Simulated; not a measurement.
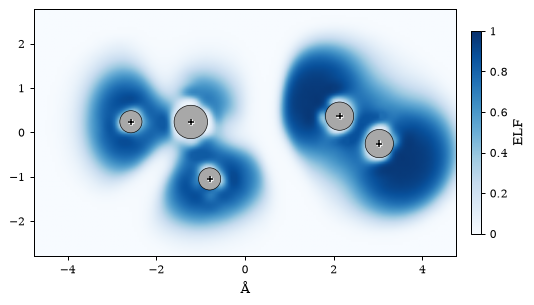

The ELF on a plane through atoms (crosses mark nuclei in the plane; grey discs cover the cores).

Theory: RKS PBE0-D4/def2-TZVPPD.

Candidates:
A. H2O···Br2 (SMILES O.BrBr)
B. N2···CH2F2 (SMILES N#N.FCF)

Question: Which system is this?

Answer: Candidate B: N2···CH2F2 on the plane of atoms F3, C4 and F5, which holds N, F and C. C4···N2 (3.36 Å): the ELF dips to about 0 between them; a weak contact between the two molecules. N–N (1.09 Å): the ELF peaks at about 0.85 between the atoms: a short, multiple covalent bond.

Cost: of two timed runs behind this (PBE0-D4/def2-TZVPPD), the shorter took 1 s of wall time and the longer 2.2 s, on 4 threads of Intel Xeon Platinum 8259CL or Intel Xeon Platinum 8559C. Shared hosts; development build.
